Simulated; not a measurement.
## Run report: HfO$_{2}$, Wannier-function calculation

- system: HfO$_{2}$ (3 atoms in the cell)
- method: maximally localised Wannier functions of PBE bands, plane waves, PAW, no spin polarisation

The structure was built on a prototype by a generator. The geometry comes from this level: r2SCAN. It belongs to a series of runs on one base structure; here: metal d and anion p. Figures and captions count atoms from 1; the log counts them from 0 in places.

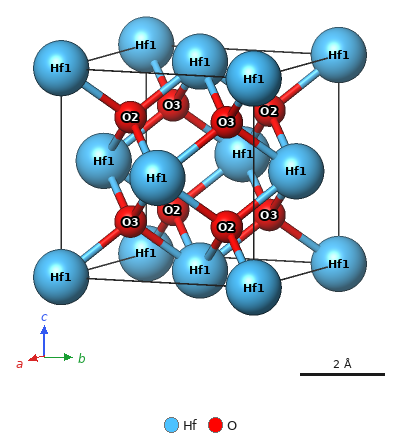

**Figure 1.** The structure as given in the input (ball-and-stick view of the cell 4 times as large as that of the calculation, set on its symmetry axes, seen slightly off an axis; atoms are numbered from 1 in the order of the input). An atom can appear more than once, as a periodic image.

The input
```yaml
crystal:
  lattice:
    - [0.0, 2.5291823194, 2.5291823194]
    - [2.5291823194, 0.0, 2.5291823194]
    - [2.5291823194, 2.5291823194, 0.0]
  atoms:
    - { symbol: Hf, position: [0.0, 0.0, 0.0] }
    - { symbol: O, position: [0.25, 0.25, 0.25] }
    - { symbol: O, position: [0.75, 0.75, 0.75] }
kpoints:
  mp_grid: { grid: [6, 6, 6] }
  band_path:
    path:
      - [[0.0, 0.0, 0.0], [0.5, -2.014632157546e-35, 0.5], [0.625, 0.25, 0.625]]
      - [[0.375, 0.375, 0.75], [0.0, 0.0, 0.0], [0.5, 0.5, 0.5], [0.5, 0.25, 0.75], [0.5, -2.014632157546e-35, 0.5]]
    npoints: 10
hamiltonian:
  xc: pbe
scf:
  occupations: { method: fixed }
  n_extra_bands: 6
output:
  forces: false
  stress: false
  eigenvalues: true
  wannier:
    kmesh: [6, 6, 6]
    projections: [{ species: Hf, l: d, shell: 5 }, { species: O, l: p, shell: 2 }]
    minimise: true
    write_hr: true
    conv_tol: 1.0e-08
    max_iter: 3000
  write_density: true
  write_potential: true
  elf: true
  volumetric_format: npy
```

File wannier.win
```
! dft wannier90 interface
! projections by site (counted from 0) and shell: 0 5D, 1 2P, 2 2P
! states of the run's bands (counted from 1): 14-21, combinations of 22-25
! their least projectability: 0.3867
num_bands = 11
num_wann  = 11
num_iter  = 2000
conv_tol = 1e-8
conv_window = 5
guiding_centres = true
write_hr = true

begin unit_cell_cart
Ang
                      0.0             2.5291823194             2.5291823194
             2.5291823194                      0.0             2.5291823194
             2.5291823194             2.5291823194                      0.0
end unit_cell_cart

begin atoms_frac
Hf                       0.0                      0.0                      0.0
O                       0.25                     0.25                     0.25
O                       0.75                     0.75                     0.75
end atoms_frac

mp_grid = 6 6 6
```

Launch command:
```bash
dft run input.yaml --threads 4 --pin off --max-ram 3686MiB --backend cpu --events-out ev --progress --plain --runs-dir out
```

The program's output
```
scf.n_extra_bands = 6 over 19 filled bands (N_el = 38.0): the run solves 25 bands
Engine: dft, aarch64-unknown-linux-gnu
Pseudopotentials: kind: paw
Pseudopotential: Hf, paw, valence charge 26, recommended cutoff 420 eV (normal), Hf.paw
Pseudopotential: O, paw, valence charge 6, recommended cutoff 420 eV (normal), O.paw
Functional definition: PBE
  parameter kappa = 0.804
  parameter beta = 0.06672455060314922
  exchange = pbe_x(kappa = kappa, mu = beta*pi^2/3)
  correlation = pbe_c(beta = beta)
Crystal: 3 atoms, lattice volume = 32.357 Å³
Basis set: ecut = 420 eV, 609 PW (Γ)
Bands: 25, of which v1, the nominal top of the filled ones, is band 19 counted from 1 (18 counted from 0)
Symmetry: 48 space group operations
Space group: Fm-3m (ITA 225), of the structure as read, at distance tolerance 3.2e-5 Å
k-points: 16 of 216
Non-local potential: Hf, projectors of the file, l = 0: 3, l = 1: 2, l = 2: 2, l = 3: 3
Non-local potential: O, projectors of the file, l = 0: 2, l = 1: 2, l = 2: 1
PAW form: soft (Blöchl's): semilocal exchange-correlation on the pseudo side does not see the compensation charge
PAW one-centre angular grid: Hf, 590 points (default); XC on 64 Gauss nodes
PAW one-centre angular grid: O, 110 points (default); XC on 64 Gauss nodes
Initial density: superposition of atomic densities (neutral atoms: chi_scale 0, normalization atom), corrected by the library's trained network
Initial wavefunctions: pseudopotential atomic-orbital guess
Functional: x = pbe(κ = 0.804, μ = 0.2195149727645171), c = pbe(β = 0.06672455060314922)
SCF iter   1: F=—  HF=-16861.395434 eV  |F-HF|=—  |Δ(HF+E_count)|=         —  Δρ=2.45e-3  dr2=1.36e-3  ethr=1.77e-3  ⟨swp⟩=4.1  Hψ=1309  notcnv=0  defer=63
preconditioner: auto → none  [insulator: Δε(μ)=3.820 eV  Ē_g=19.538 eV  n_scr=14 (ndim 8)  ℏωp=39.2 eV  f_vac=0.062  ε∞_Penn≈5.0]
SCF iter   2: F=—  HF=-16861.396260 eV  |F-HF|=—  |Δ(HF+E_count)|=   8.26e-4  Δρ=1.77e-3  dr2=6.80e-4  ethr=3.57e-6  ⟨swp⟩=2.0  Hψ=822  notcnv=0  defer=64
SCF iter   3: F=—  HF=-16861.396217 eV  |F-HF|=—  |Δ(HF+E_count)|=   4.33e-5  Δρ=7.13e-4  dr2=6.53e-5  ethr=1.79e-6  ⟨swp⟩=2.1  Hψ=627  notcnv=0  defer=64
SCF iter   4: F=—  HF=-16861.396396 eV  |F-HF|=—  |Δ(HF+E_count)|=   1.79e-4  Δρ=8.10e-5  dr2=1.53e-6  ethr=1.72e-7  ⟨swp⟩=2.0  Hψ=660  notcnv=0  defer=48
SCF iter   5: F=—  HF=-16861.396397 eV  |F-HF|=—  |Δ(HF+E_count)|=   3.55e-7  Δρ=4.53e-5  dr2=4.45e-7  ethr=4.03e-9  ⟨swp⟩=2.0  Hψ=645  notcnv=0  defer=52
SCF iter   6: F=-16861.396397 eV  HF=-16861.396397 eV  |F-HF|=5.97e-10  |Δ(HF+E_count)|=   4.79e-8  Δρ=2.28e-5  dr2=8.68e-8  ethr=2.63e-10  ⟨swp⟩=6.2  Hψ=1551  notcnv=0
SCF 1 converged in 6 iterations: F = -16861.396397 eV  dr2 = 8.68e-8
  greatest PAW one-centre occupation: 0.999 electrons in one spin orbital (limit 2), on the Hf atom at site 0 (counted from 0), in its partial waves of l = 3
NSCF: frozen V_eff on 62 k-points
NSCF: frozen V_eff on 19 k-points
the Wannier pass solved 19 of the 216 points of its mesh, and has the states at the others by symmetry: states obtained by the crystal's operations at points that were solved too leave a residual of 2.83e-13 eV (read by the count's bands and the next), within 4.17e-6 eV
NSCF: frozen V_eff on 19 k-points
the Wannier pass solved 19 of the 216 points of its mesh, and has the states at the others by symmetry: states obtained by the crystal's operations at points that were solved too leave a residual of 4.76e-13 eV (read by the count's bands and the next), within 4.17e-6 eV
SCF converged after 6 iterations
Free energy (F): -16861.396397 eV
Harris-Foulkes:  -16861.396397 eV  (|F-HF|=5.97e-10)
Internal energy: -16861.396397 eV  (E = F + TS)
E sigma→0 (E₀):  -16861.396397 eV
Fermi energy:    16.199962 eV
--- Per-component energies (eV) ---
  E_band       = 59.434060
  E_kinetic    = 772.957077
  E_local      = -5715.819971  (includes V_loc(G=0)·N_el)
  E_nonlocal   = -1147.137098
  E_hartree    = 2624.964411
  E_xc         = -448.171554
  E_vxc        = -455.391600  (∫ρ·V_xc dr)
  E_paw        = -7242.915946  (= ΣΔE_a)
  E_vpaw       = 1354.871954  (= ΣTr[D̂ρ^β])
  E_aug_tail   = 0.005006  (compensation charges beyond the density's cutoff)
  E_ewald      = -5705.278322
  E_smearing   = -0.000000  (= −TS)
  E_closure    = 0.000000  (closes the sum)
  Σ components = -16861.396397   (vs F -16861.396397, Δ=0.00e0)
--- Band table (eV; the first three rows and the last of 16) ---
  k-point 0: bands = ["-44.8007", "-13.3425", "-13.3425", "-13.3425", "-2.6202", "0.2653", "5.3130", "5.3130", "5.3130", "5.3814", "5.3814", "5.3814", "5.5924", "10.7616", "10.7616", "10.7616", "15.5796", "15.5796", "15.5796", "20.0978", "20.0978", "22.0370", "26.7187", "26.7187", "26.7187"]
  k-point 1: bands = ["-44.7970", "-13.4639", "-13.3557", "-13.3557", "-2.2624", "0.0256", "5.3186", "5.3186", "5.3203", "5.3715", "5.3715", "5.3817", "5.5158", "11.0281", "11.0281", "11.5010", "14.8271", "15.1135", "15.1135", "20.5545", "20.5545", "22.9760", "25.6669", "26.2842", "26.2842"]
  k-point 2: bands = ["-44.7897", "-13.6925", "-13.3820", "-13.3820", "-1.6029", "-0.3069", "5.3248", "5.3248", "5.3408", "5.3597", "5.3597", "5.3822", "5.4206", "11.5615", "11.5615", "12.8635", "13.6317", "14.5083", "14.5083", "20.9209", "20.9209", "23.1035", "25.7555", "25.7555", "25.8075"]
  k-point 15: bands = ["-44.7811", "-13.7416", "-13.5641", "-13.4741", "-0.7647", "-0.5540", "5.3372", "5.3410", "5.3437", "5.3477", "5.3506", "5.3615", "5.3848", "10.2587", "11.7612", "13.1371", "14.0802", "14.7059", "16.0459", "20.6823", "21.5891", "23.0780", "23.7483", "24.5426", "29.3085"]
Wannier search: line search 1 of at most 3000: gauge-dependent spread (as the search counts it) 0.8183864 Å², largest recent change 5.5e-1 Å² and fall left 7.7e-4 Å² against conv_tol 1.0e-8 Å², 0 stops escaped
```

File rho_z.tsv
```
# z_ang	rho[e/angstrom^3]
# format = dft-planar-average/11
# lattice	0.000000000	2.529182319	2.529182319
# lattice	2.529182319	0.000000000	2.529182319
# lattice	2.529182319	2.529182319	0.000000000
# sites	3
# site	72	0.000000000	0.000000000	0.000000000
# site	8	1.264591160	1.264591160	1.264591160
# site	8	3.793773479	3.793773479	3.793773479
0.000000	2.637095e0
0.149033	2.514283e0
0.298067	2.198272e0
0.447100	1.805768e0
0.596134	1.441677e0
0.745167	1.155442e0
0.894201	9.435536e-1
1.043234	7.764611e-1
1.192268	6.269904e-1
1.341301	4.883964e-1
1.490335	3.754923e-1
1.639368	3.060037e-1
1.788402	2.836416e-1
1.937435	3.060037e-1
2.086469	3.754923e-1
2.235502	4.883964e-1
2.384536	6.269904e-1
2.533569	7.764611e-1
2.682603	9.435536e-1
2.831636	1.155442e0
2.980670	1.441677e0
3.129703	1.805768e0
3.278737	2.198272e0
3.427770	2.514283e0
```

File v_z.tsv
```
# z_ang	v_es[eV]	v_tot[eV]
# format = dft-planar-average/11
# xc	pbe
# density_cutoff_ev	1680
# datasets	Hf=:simpson_from_first_knot:soft	O=:simpson_from_first_knot:soft
# lattice	0.000000000	2.529182319	2.529182319
# lattice	2.529182319	0.000000000	2.529182319
# lattice	2.529182319	2.529182319	0.000000000
# sites	3
# site	72	0.000000000	0.000000000	0.000000000
# site	8	1.264591160	1.264591160	1.264591160
# site	8	3.793773479	3.793773479	3.793773479
0.000000	6.545118e0	-8.189345e0
0.149033	6.123017e0	-8.536225e0
0.298067	5.442016e0	-8.929094e0
0.447100	5.121642e0	-8.787194e0
0.596134	5.371134e0	-7.965270e0
0.745167	6.314093e0	-6.359441e0
0.894201	7.914817e0	-4.071028e0
1.043234	9.966025e0	-1.247057e0
1.192268	1.217742e1	1.640709e0
1.341301	1.430589e1	4.185527e0
1.490335	1.623108e1	6.521414e0
1.639368	1.782166e1	8.450081e0
1.788402	1.853801e1	9.258674e0
1.937435	1.782166e1	8.450081e0
2.086469	1.623108e1	6.521414e0
2.235502	1.430589e1	4.185527e0
2.384536	1.217742e1	1.640709e0
2.533569	9.966025e0	-1.247057e0
2.682603	7.914817e0	-4.071028e0
2.831636	6.314093e0	-6.359441e0
2.980670	5.371134e0	-7.965270e0
3.129703	5.121642e0	-8.787194e0
3.278737	5.442016e0	-8.929094e0
3.427770	6.123017e0	-8.536225e0
```

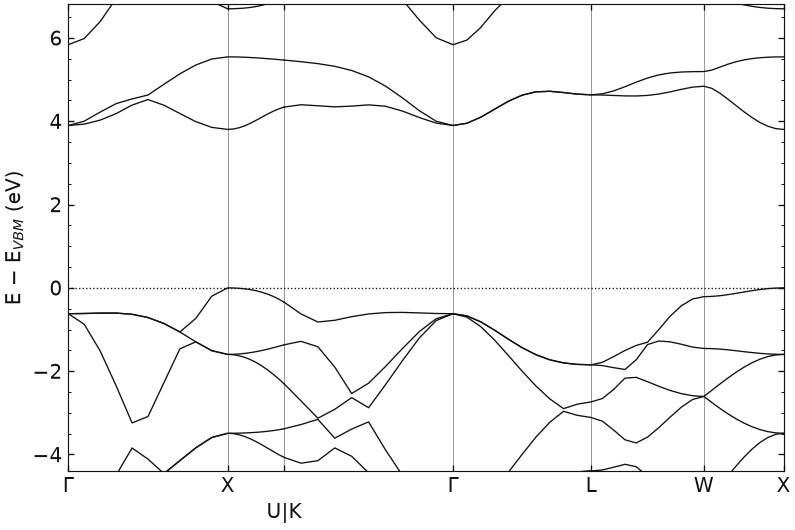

**Figure 2.** Band structure along Γ–X–U|K–Γ–L–W–X, with energies from the valence-band top. There is a gap of 3.80 eV on this path, direct, at X.

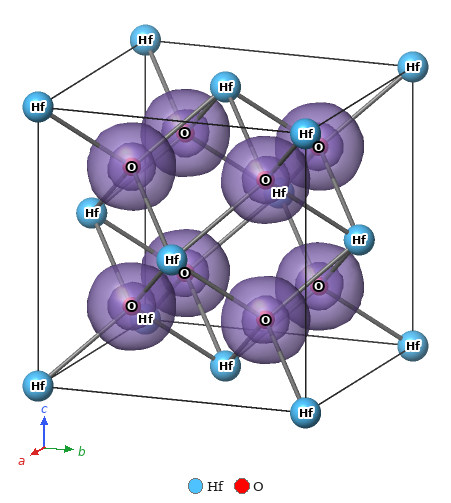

**Figure 3.** Isosurface of the ELF at 0.75 (purple), seen slightly off an axis. Only the valence region is drawn (cores and ρ < 0.01 e/Å³ removed). Sticks mark near contacts. The outline is the cell set on symmetry axes. Along the contacts the grid gives the following. Hf–O (2.19 Å): the ELF peaks at about 0.85 in the valence shell of O, 0.6 Å from its nucleus, and drops to about 0.15 between the two atoms. In a PAW calculation such maps are meaningful between the atoms, not at the nuclei.

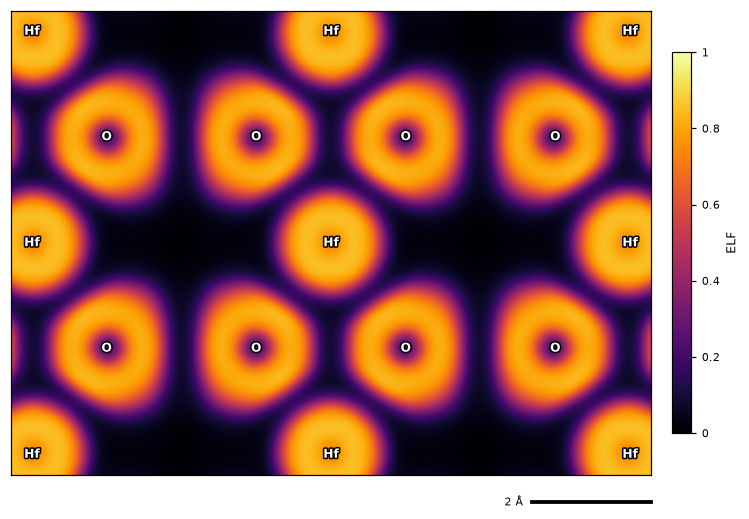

**Figure 4.** ELF on the (011) plane of the conventional cell. Atoms in the plane: Hf and O. Hf–O (2.19 Å): the ELF peaks at about 0.85 in the valence shell of O, 0.6 Å from its nucleus, and drops to about 0.15 between the two atoms. The strong features right at Hf lie inside the PAW spheres (semicore, d or f shells) and say nothing about bonding.

Key numbers

```json
{"quantity": "outcome", "value": "converged"}
{"quantity": "space group (tolerance 0.01 Å)", "value": "Fm-3m (225)"}
{"quantity": "electrons treated", "value": "38"}
{"quantity": "free energy", "value": "−16861.3964 eV"}
{"quantity": "total spread of the Wannier functions", "value": "13.638 Å²"}
{"quantity": "Fermi energy", "value": "16.200 eV"}
{"quantity": "gap on the k-point mesh", "value": "3.80 eV"}
{"quantity": "hardware", "value": "4 threads of Arm Neoverse V1, 24 GiB of memory available, shared host"}
{"quantity": "wall time", "value": "2.8 s (CPU time 9 s)"}
{"quantity": "peak memory", "value": "0.39 GiB"}
```

Remarks

Spin–orbit coupling is left out, which matters for Hf.
